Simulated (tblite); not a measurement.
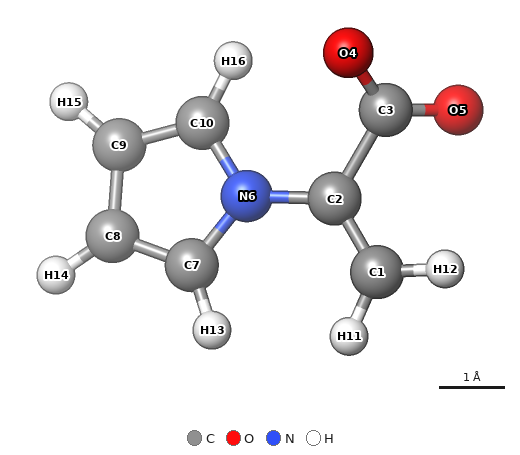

The input geometry (ball-and-stick view, seen at a tilt; atoms are numbered from 1 in the order of the input). Bond lengths as drawn: C–C 1.33 to 1.58 Å, C–H 1.07 to 1.08 Å, C–N 1.36 to 1.40 Å and C–O 1.23 to 1.24 Å.

Saddle-point search, with input and output: C₇H₆NO₂ (charge −1)

The run: saddle-point search of C₇H₆NO₂, charge −1. Method and program: GFN2-xTB saddle search (eigenvector following) and harmonic vibrations, gas phase (tblite 0.8.0).

## The input
```
{"job": {"xc": "GFN2-xTB", "basis": "xTB", "kind": "saddle"}, "charge": -1, "multiplicity": 1}
C     -1.642378    -1.557106    -0.140106
C     -1.130593    -0.388387     0.231361
C     -2.049894     0.603397     1.055667
O     -2.052902     1.775901     0.666574
O     -2.676618     0.065571     1.971545
N      0.171398     0.010199    -0.090638
C      1.078948    -0.682438    -0.839337
C      2.254082     0.015784    -0.870048
C      2.054353     1.187762    -0.110295
C      0.767482     1.151322     0.351302
H     -1.119025    -2.307968    -0.716892
H     -2.645832    -1.800274     0.159677
H      0.836141    -1.617493    -1.305270
H      3.157991    -0.276155    -1.375644
H      2.778369     1.961089     0.072484
H      0.218476     1.858797     0.939620
```

The first line tells a small driver script what to run in tblite; the rest is the geometry in Å.

Run on 1 CPU thread, shared host.

Run as:
```bash
OMP_NUM_THREADS=1 python <driver script> task.json out
```

## What the program printed
```
step      E/eV     max force
  0    -797.69259   0.0266
  1    -797.69414   0.2265
  2    -797.69383   0.0770
  3    -797.69331   0.0145
  4    -797.69389   0.0233
  5    -797.69420   0.0353
  6    -797.69445   0.0284
  7    -797.69478   0.0481
  8    -797.69514   0.0721
  9    -797.69556   0.1124
 10    -797.69608   0.0864
 11    -797.69648   0.0803
 12    -797.69682   0.1945
 13    -797.69674   0.0505
 14    -797.69711   0.0746
 15    -797.69750   0.1016
 16    -797.69786   0.0706
 17    -797.69823   0.1393
 18    -797.69807   0.0393
 19    -797.69836   0.0526
 20    -797.69859   0.0562
 21    -797.69889   0.0389
 22    -797.69923   0.0768
 23    -797.69906   0.0214
 24    -797.69926   0.0262
 25    -797.69946   0.0472
 26    -797.69969   0.0292
 27    -797.69996   0.0482
 28    -797.70019   0.0847
 29    -797.70044   0.0975
 30    -797.70073   0.0798
 31    -797.70109   0.0747
 32    -797.70134   0.1215
 33    -797.70161   0.0530
 34    -797.70149   0.0385
 35    -797.70168   0.0696
 36    -797.70191   0.0516
 37    -797.70197   0.0830
 38    -797.70200   0.0348
 39    -797.70202   0.0044
 40    -797.70203   0.0118
 41    -797.70203   0.0867
 42    -797.70210   0.0157
 43    -797.70213   0.0316
 44    -797.70213   0.0017
lowest wavenumbers (cm-1): -27.9 21.3 134.8 136.7 204.4 284.2
```

## Trajectory as extended XYZ (Å, eV, eV/Å), 12 frames, from step=0 to step=44
```
16
Properties=species:S:1:pos:R:3:forces:R:3 step=0 energy=-797.69259
C    -1.6424   -1.5571   -0.1401   -0.0110   0.0030  -0.0090
C    -1.1306   -0.3884    0.2314    0.0060  -0.0010   0.0010
C    -2.0499    0.6034    1.0557   -0.0130   0.0020  -0.0140
O    -2.0529    1.7759    0.6666    0.0110  -0.0060  -0.0140
O    -2.6766    0.0656    1.9715    0.0070   0.0050   0.0120
N     0.1714    0.0102   -0.0906    0.0070   0.0050   0.0010
C     1.0789   -0.6824   -0.8393    0.0090   0.0140   0.0030
C     2.2541    0.0158   -0.8700   -0.0010   0.0080   0.0050
C     2.0544    1.1878   -0.1103    0.0020   0.0020  -0.0030
C     0.7675    1.1513    0.3513    0.0160  -0.0150   0.0150
H    -1.1190   -2.3080   -0.7169    0.0030  -0.0030  -0.0090
H    -2.6458   -1.8003    0.1597   -0.0180  -0.0060   0.0100
H     0.8361   -1.6175   -1.3053    0.0100   0.0100   0.0170
H     3.1580   -0.2762   -1.3756   -0.0210   0.0040  -0.0040
H     2.7784    1.9611    0.0725   -0.0190  -0.0050  -0.0040
H     0.2185    1.8588    0.9396    0.0120  -0.0180  -0.0070
16
Properties=species:S:1:pos:R:3:forces:R:3 step=4 energy=-797.69389
C    -1.6507   -1.5530   -0.1524    0.0000   0.0040  -0.0010
C    -1.1291   -0.3937    0.2351   -0.0020  -0.0050   0.0000
C    -2.0434    0.6016    1.0599   -0.0090   0.0040   0.0020
O    -2.0617    1.7665    0.6482   -0.0030  -0.0180  -0.0020
O    -2.6493    0.0755    1.9966    0.0160   0.0150  -0.0080
N     0.1752    0.0022   -0.0806    0.0010   0.0010   0.0010
C     1.0848   -0.6883   -0.8282    0.0030   0.0030   0.0000
C     2.2550    0.0174   -0.8676   -0.0010   0.0020   0.0010
C     2.0509    1.1916   -0.1131    0.0000   0.0000   0.0000
C     0.7670    1.1478    0.3553    0.0040  -0.0040   0.0040
H    -1.1333   -2.2998   -0.7404    0.0000   0.0010  -0.0010
H    -2.6562   -1.7933    0.1445   -0.0040  -0.0010   0.0010
H     0.8485   -1.6300   -1.2833    0.0030   0.0040   0.0040
H     3.1568   -0.2712   -1.3782   -0.0050   0.0020  -0.0020
H     2.7686    1.9721    0.0618   -0.0050  -0.0020   0.0000
H     0.2169    1.8547    0.9423    0.0030  -0.0060   0.0010
16
Properties=species:S:1:pos:R:3:forces:R:3 step=8 energy=-797.69514
C    -1.6640   -1.5429   -0.1778    0.0010   0.0010   0.0000
C    -1.1308   -0.3969    0.2326   -0.0060   0.0000   0.0040
C    -2.0296    0.5971    1.0749   -0.0200   0.0070   0.0230
O    -2.1040    1.7446    0.6214   -0.0070  -0.0450   0.0200
O    -2.5659    0.0888    2.0629    0.0350   0.0370  -0.0510
N     0.1758   -0.0043   -0.0767   -0.0010   0.0000   0.0010
C     1.0922   -0.6986   -0.8119    0.0000   0.0000   0.0000
C     2.2585    0.0133   -0.8551    0.0000   0.0010   0.0000
C     2.0448    1.1953   -0.1157    0.0000  -0.0010   0.0010
C     0.7596    1.1491    0.3488    0.0010  -0.0010   0.0010
H    -1.1543   -2.2800   -0.7850   -0.0010   0.0020   0.0000
H    -2.6710   -1.7826    0.1146    0.0000   0.0000  -0.0010
H     0.8642   -1.6487   -1.2531    0.0000   0.0010   0.0000
H     3.1635   -0.2761   -1.3592    0.0000   0.0010   0.0000
H     2.7567    1.9824    0.0524    0.0000  -0.0010   0.0010
H     0.2043    1.8592    0.9270    0.0000  -0.0010   0.0010
16
Properties=species:S:1:pos:R:3:forces:R:3 step=12 energy=-797.69682
C    -1.6762   -1.5377   -0.1989    0.0000   0.0000   0.0000
C    -1.1353   -0.4008    0.2257   -0.0130   0.0050   0.0140
C    -2.0140    0.6005    1.0795   -0.0500   0.0220   0.0660
O    -2.1866    1.7071    0.5539    0.0000  -0.1210   0.0760
O    -2.4322    0.1392    2.1464    0.0630   0.0890  -0.1610
N     0.1734   -0.0117   -0.0764   -0.0020   0.0020   0.0020
C     1.0954   -0.7038   -0.8063   -0.0010   0.0000   0.0000
C     2.2598    0.0118   -0.8439    0.0000   0.0000   0.0000
C     2.0389    1.1936   -0.1062    0.0000   0.0000   0.0010
C     0.7514    1.1437    0.3514    0.0020   0.0000   0.0000
H    -1.1697   -2.2690   -0.8161    0.0000   0.0030   0.0010
H    -2.6858   -1.7767    0.0857    0.0000   0.0010   0.0000
H     0.8721   -1.6552   -1.2472    0.0000   0.0000  -0.0010
H     3.1683   -0.2751   -1.3429    0.0000   0.0000   0.0000
H     2.7475    1.9828    0.0652    0.0000  -0.0010   0.0010
H     0.1930    1.8510    0.9301    0.0000  -0.0010   0.0010
16
Properties=species:S:1:pos:R:3:forces:R:3 step=16 energy=-797.69786
C    -1.6805   -1.5351   -0.2070    0.0000   0.0000   0.0000
C    -1.1372   -0.4013    0.2224   -0.0050   0.0030   0.0050
C    -2.0090    0.6015    1.0814   -0.0180   0.0110   0.0220
O    -2.2224    1.6896    0.5355    0.0000  -0.0480   0.0290
O    -2.3792    0.1600    2.1722    0.0230   0.0330  -0.0580
N     0.1725   -0.0138   -0.0765   -0.0010   0.0010   0.0010
C     1.0965   -0.7058   -0.8039    0.0000   0.0000   0.0000
C     2.2604    0.0106   -0.8393    0.0000   0.0000   0.0010
C     2.0372    1.1928   -0.1029    0.0000  -0.0010   0.0000
C     0.7486    1.1422    0.3517    0.0010   0.0000   0.0000
H    -1.1746   -2.2647   -0.8270    0.0000   0.0010   0.0000
H    -2.6912   -1.7735    0.0741    0.0000   0.0010  -0.0010
H     0.8746   -1.6578   -1.2444    0.0000   0.0010   0.0000
H     3.1704   -0.2760   -1.3359    0.0000   0.0000   0.0000
H     2.7449    1.9825    0.0695    0.0000  -0.0010   0.0010
H     0.1891    1.8490    0.9301    0.0000  -0.0010   0.0000
16
Properties=species:S:1:pos:R:3:forces:R:3 step=20 energy=-797.69859
C    -1.6871   -1.5292   -0.2212    0.0000   0.0010   0.0000
C    -1.1396   -0.4013    0.2182   -0.0040   0.0000   0.0040
C    -2.0019    0.5995    1.0890   -0.0130   0.0050   0.0200
O    -2.2618    1.6689    0.5273    0.0000  -0.0330   0.0210
O    -2.3166    0.1757    2.2036    0.0180   0.0250  -0.0470
N     0.1715   -0.0158   -0.0770    0.0000   0.0000   0.0000
C     1.0994   -0.7109   -0.7962   -0.0010   0.0000   0.0000
C     2.2625    0.0072   -0.8310    0.0000   0.0010   0.0010
C     2.0344    1.1935   -0.1028    0.0000  -0.0010   0.0000
C     0.7440    1.1436    0.3467    0.0000  -0.0010   0.0000
H    -1.1836   -2.2542   -0.8484    0.0000   0.0010   0.0000
H    -2.6989   -1.7672    0.0565    0.0000   0.0010  -0.0010
H     0.8810   -1.6663   -1.2309    0.0000   0.0010   0.0000
H     3.1750   -0.2811   -1.3217    0.0000   0.0000   0.0010
H     2.7402    1.9853    0.0679    0.0000   0.0000   0.0010
H     0.1814    1.8522    0.9201    0.0000  -0.0010   0.0000
16
Properties=species:S:1:pos:R:3:forces:R:3 step=24 energy=-797.69926
C    -1.6924   -1.5244   -0.2326    0.0000   0.0000  -0.0010
C    -1.1417   -0.4011    0.2143   -0.0020   0.0010   0.0020
C    -1.9961    0.5984    1.0943   -0.0050   0.0030   0.0090
O    -2.2986    1.6494    0.5203   -0.0010  -0.0170   0.0090
O    -2.2607    0.1922    2.2279    0.0100   0.0120  -0.0210
N     0.1706   -0.0176   -0.0773    0.0000   0.0000   0.0000
C     1.1016   -0.7148   -0.7902    0.0000   0.0000   0.0000
C     2.2640    0.0044   -0.8242    0.0000   0.0000   0.0000
C     2.0322    1.1937   -0.1020    0.0000   0.0000   0.0000
C     0.7403    1.1443    0.3433    0.0000   0.0000   0.0000
H    -1.1903   -2.2462   -0.8648    0.0000   0.0010   0.0000
H    -2.7053   -1.7617    0.0417    0.0000   0.0000  -0.0010
H     0.8857   -1.6726   -1.2209    0.0000   0.0000   0.0000
H     3.1787   -0.2851   -1.3103    0.0000   0.0000   0.0010
H     2.7366    1.9870    0.0676    0.0000   0.0000   0.0010
H     0.1755    1.8540    0.9131    0.0000  -0.0010   0.0000
16
Properties=species:S:1:pos:R:3:forces:R:3 step=28 energy=-797.70019
C    -1.6958   -1.5253   -0.2365   -0.0020  -0.0010  -0.0010
C    -1.1446   -0.4020    0.2090   -0.0040   0.0060   0.0060
C    -1.9919    0.6054    1.0871   -0.0190   0.0170   0.0260
O    -2.3618    1.6172    0.4819    0.0120  -0.0570   0.0420
O    -2.1803    0.2438    2.2515    0.0130   0.0350  -0.0760
N     0.1695   -0.0216   -0.0769   -0.0010   0.0010   0.0010
C     1.1004   -0.7134   -0.7949    0.0000   0.0000   0.0000
C     2.2630    0.0057   -0.8227    0.0000   0.0000   0.0000
C     2.0316    1.1891   -0.0908    0.0000   0.0000   0.0010
C     0.7393    1.1367    0.3530    0.0000   0.0010   0.0010
H    -1.1912   -2.2505   -0.8629    0.0000   0.0010   0.0000
H    -2.7115   -1.7593    0.0305    0.0000   0.0000  -0.0010
H     0.8836   -1.6671   -1.2343    0.0000   0.0000   0.0000
H     3.1777   -0.2800   -1.3109    0.0000   0.0000   0.0000
H     2.7363    1.9806    0.0856    0.0000  -0.0010   0.0010
H     0.1756    1.8407    0.9312    0.0000  -0.0010   0.0000
16
Properties=species:S:1:pos:R:3:forces:R:3 step=32 energy=-797.70134
C    -1.7035   -1.5202   -0.2514   -0.0020  -0.0010   0.0000
C    -1.1494   -0.4005    0.1993   -0.0060   0.0080   0.0090
C    -1.9848    0.6097    1.0857   -0.0270   0.0260   0.0380
O    -2.4632    1.5598    0.4570    0.0310  -0.0770   0.0660
O    -2.0521    0.3110    2.2817    0.0020   0.0420  -0.1140
N     0.1682   -0.0257   -0.0771   -0.0010   0.0020   0.0010
C     1.1016   -0.7161   -0.7928    0.0000   0.0000   0.0000
C     2.2644    0.0032   -0.8143    0.0000   0.0000   0.0000
C     2.0303    1.1849   -0.0805    0.0000   0.0000   0.0000
C     0.7360    1.1318    0.3574    0.0010   0.0010   0.0000
H    -1.1974   -2.2470   -0.8748    0.0000   0.0020   0.0000
H    -2.7232   -1.7491    0.0050    0.0010   0.0010   0.0000
H     0.8860   -1.6685   -1.2356    0.0000   0.0000   0.0000
H     3.1810   -0.2814   -1.2994    0.0000   0.0000   0.0000
H     2.7345    1.9757    0.1008    0.0000  -0.0010   0.0000
H     0.1713    1.8324    0.9390    0.0000  -0.0010   0.0000
16
Properties=species:S:1:pos:R:3:forces:R:3 step=36 energy=-797.70191
C    -1.7061   -1.5180   -0.2568    0.0000   0.0010   0.0000
C    -1.1515   -0.3989    0.1944   -0.0030   0.0020   0.0030
C    -1.9839    0.6123    1.0827   -0.0110   0.0120   0.0150
O    -2.5200    1.5249    0.4472    0.0160  -0.0330   0.0290
O    -1.9896    0.3511    2.2886   -0.0010   0.0160  -0.0490
N     0.1679   -0.0269   -0.0769    0.0000   0.0000   0.0000
C     1.1016   -0.7162   -0.7935   -0.0010   0.0000   0.0000
C     2.2650    0.0021   -0.8113    0.0000   0.0010   0.0010
C     2.0313    1.1818   -0.0741    0.0000  -0.0010   0.0000
C     0.7362    1.1289    0.3615    0.0010   0.0000   0.0000
H    -1.1984   -2.2472   -0.8763    0.0000   0.0010   0.0000
H    -2.7279   -1.7439   -0.0062    0.0000   0.0000   0.0000
H     0.8853   -1.6666   -1.2401    0.0000   0.0010   0.0000
H     3.1820   -0.2818   -1.2963    0.0000   0.0000   0.0010
H     2.7361    1.9712    0.1108    0.0000   0.0000   0.0000
H     0.1720    1.8272    0.9465    0.0000  -0.0010   0.0000
16
Properties=species:S:1:pos:R:3:forces:R:3 step=40 energy=-797.70203
C    -1.7077   -1.5157   -0.2612    0.0000   0.0000   0.0000
C    -1.1522   -0.3979    0.1925   -0.0010   0.0010   0.0000
C    -1.9829    0.6112    1.0847   -0.0030   0.0030   0.0030
O    -2.5366    1.5139    0.4512    0.0030  -0.0090   0.0070
O    -1.9693    0.3582    2.2918    0.0010   0.0040  -0.0110
N     0.1677   -0.0269   -0.0771    0.0000   0.0000   0.0000
C     1.1024   -0.7176   -0.7909    0.0000   0.0000   0.0000
C     2.2659    0.0007   -0.8086    0.0000   0.0000   0.0000
C     2.0311    1.1818   -0.0742    0.0000  -0.0010   0.0000
C     0.7354    1.1298    0.3597    0.0000   0.0000   0.0000
H    -1.2003   -2.2442   -0.8817    0.0000   0.0010   0.0000
H    -2.7300   -1.7407   -0.0121    0.0000   0.0000   0.0000
H     0.8869   -1.6690   -1.2358    0.0000   0.0010   0.0000
H     3.1836   -0.2842   -1.2916    0.0000   0.0000   0.0000
H     2.7356    1.9717    0.1101    0.0000   0.0000   0.0000
H     0.1705    1.8289    0.9430    0.0000   0.0000   0.0000
16
Properties=species:S:1:pos:R:3:forces:R:3 step=44 energy=-797.70213
C    -1.7054   -1.5199   -0.2543   -0.0010  -0.0010   0.0000
C    -1.1531   -0.3969    0.1902    0.0010   0.0010   0.0000
C    -1.9868    0.6187    1.0721    0.0000   0.0000   0.0000
O    -2.5745    1.4909    0.4275   -0.0010   0.0000   0.0000
O    -1.9404    0.3997    2.2851    0.0000   0.0000   0.0010
N     0.1678   -0.0276   -0.0766    0.0000   0.0000   0.0000
C     1.0988   -0.7119   -0.8013    0.0010   0.0000   0.0000
C     2.2640    0.0036   -0.8135    0.0000  -0.0010  -0.0010
C     2.0345    1.1760   -0.0636    0.0000   0.0010   0.0010
C     0.7395    1.1224    0.3724    0.0000   0.0010   0.0000
H    -1.1936   -2.2555   -0.8626    0.0000  -0.0010  -0.0010
H    -2.7295   -1.7421   -0.0098    0.0000   0.0000   0.0000
H     0.8788   -1.6561   -1.2590    0.0000  -0.0010  -0.0010
H     3.1795   -0.2773   -1.3029    0.0000   0.0000   0.0000
H     2.7417    1.9615    0.1288    0.0000   0.0000   0.0000
H     0.1787    1.8148    0.9675   -0.0010   0.0010   0.0010
```

## Results in brief

| quantity | value |
| --- | --- |
| outcome | converged |
| total energy | −797.7021 eV |
| point group | Cs |
| wall time | 7.4 s |
| peak memory | 0.2 GiB |

Hardware: one thread of Arm Neoverse V2. The machine was shared with other jobs.
